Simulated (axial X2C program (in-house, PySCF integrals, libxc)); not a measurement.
# Relativistic diatomic calculation, with input and output: TaP

System: TaP, single determinant with M_S = 0 and |Λ| = 0 (not the lowest found).
Method: PBE0, spin-free X2C-1e, Ta dyall-v3z, P dyall-v3z (cores contracted) (axial X2C program (in-house, PySCF integrals, libxc)).

### Summary

- outcome: converged
- bond length rₑ: 2.101 Å
- ωₑ: 588.4 cm⁻¹
- energy at the minimum: −15947.29312 hartree
- depth below the fragments: 4.09 eV
- hardware: 1 thread of Arm Neoverse N1, 16 GiB of memory available, shared host
- wall time: 8.9 s
- peak memory: 0.46 GiB

### Remarks

To bear in mind: 5 of the 10 points asked for were kept.

### Input
```
{"zs": [73, 15], "q": 0, "bas": ["dyall-v3z", "dyall-v3z"], "levels": ["PBE0", "HF", "r2SCAN0", "BLYP"], "cc": false, "r0": 2.28, "npts": 10, "nst": 2, "ntry": 6, "thr": -20.0}
```

The line is the task of a batch: nuclear charges, charge, bases, the levels to run, a first guess of the distance and further settings. This report covers PBE0 without spin-orbit coupling. The log is that of the reference distance 2.148 Å, started from orbitals converged before.

The run was one of a batch that the task file lists, launched with:
```bash
python <driver script> task.json out
```

### Output
```
spin-free X2C-1e  PBE0
basis functions 213  fitting functions 1197  grid points 5078
iter        total energy     max residual
   1     -15947.291854959     8.82e-05
   2     -15947.291854985     1.64e-05
   3     -15947.291854987     8.90e-06
converged
one-electron -22426.25569432  Coulomb 6552.91875105  exact exchange -84.52474801  xc functional -259.19228938  nuclear repulsion 269.76212568
```

### The points of the curve

```tsv
R (Å)	E (hartree)	dipole (D; origin at the first atom, positive when the second is positive)	highest filled (eV)	lowest empty (eV)
2.019	−15947.288426	−3.33	−5.98	−3.02
2.084	−15947.292920	−3.49	−6.00	−3.10
2.148	−15947.291855	−3.64	−6.02	−3.17
2.223	−15947.285316	−3.78	−6.03	−3.25
2.298	−15947.274609	−3.90	−6.04	−3.32
```

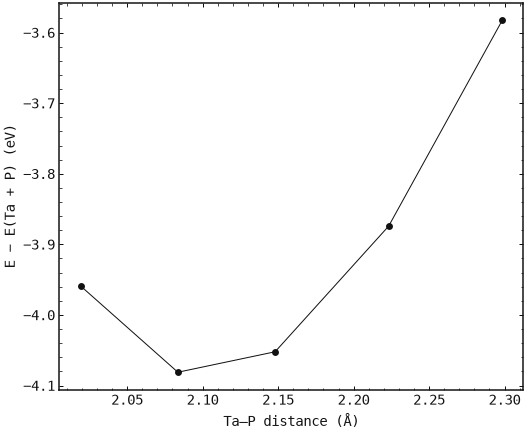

*Energy at 5 bond lengths, for one set of occupations held fixed; the line joins the points.*

A polynomial of degree 3 through 5 points gives rₑ = 2.101 Å, ωₑ = 588.4 cm⁻¹ and Bₑ = 0.1444 cm⁻¹. The minimum lies 4.09 eV below Ta + P, each computed as one determinant at the same level.

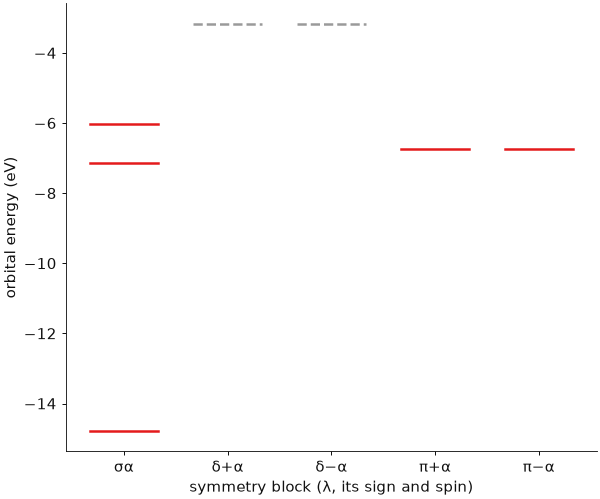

*Orbital energies near the frontier at 2.15 Å, filled (solid) and empty (dashed); a label such as π−α means λ = −1 and α spin, and the β levels equal the α ones.*

The highest filled orbital (σα; 46 % Ta s, 44 % Ta d) lies at −6.02 eV, the lowest empty one (δ−α; 99 % Ta d) at −3.17 eV.
